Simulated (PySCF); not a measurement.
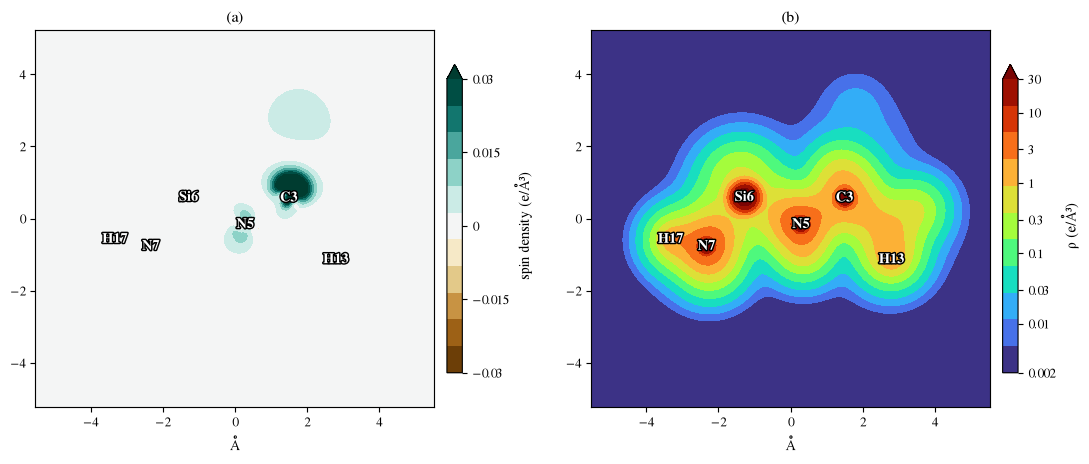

*C₄H₁₁N₂Si (doublet). (a) spin density (α minus β); (b) total electron density on the plane of atoms C3, N5 and Si6.*

Geometry: GFN2-xTB.

Theory: PySCF 2.14.0, density-fitted response routines, UKS B3LYP, pcH-1 on C H N Si, non-relativistic, mean-field spin-orbit, GIAO.

```xyz
18

C    -2.2800   -1.6882   -0.0786
C    -1.5876   -0.8380    0.5950
C    -0.8741    0.4053    0.0076
C    -1.4207    1.6525    0.6968
N     0.5394    0.3001    0.1716
Si    1.5361   -0.6630   -0.8527
N     3.1035   -0.4177   -0.1758
H    -2.5591   -1.7978   -1.1033
H    -1.4267   -0.9370    1.6610
H    -1.0832    0.4436   -1.0647
H    -2.4940    1.7295    0.5417
H    -0.9397    2.5404    0.2911
H    -1.2250    1.6090    1.7671
H     0.8107    0.3603    1.1433
H     1.2921   -0.1469   -2.2078
H     1.3268   -2.1126   -0.8097
H     3.8562   -0.9629   -0.5603
H     3.4166    0.5296   -0.0341
```

Describe what can be read from this map.

Answer. The section cuts through C, N, Si and H sites. C–N (1.43 Å): ρ at the midpoint is about 2 e/Å³. Si–N (1.72 Å): the density is about 1.1 e/Å³ at the midpoint. N–H (1.01 Å): ρ at the midpoint is about 2.8 e/Å³. The unpaired spin (1 electron) lies mostly on C1 (about 0.8), in electrons by Hirshfeld's partition.

Cost: the PySCF run behind this (18 atoms in its input) needed 95 s of wall time on one thread of Arm Neoverse V2, with a peak memory of 1.1 GiB. The host was shared with other jobs.
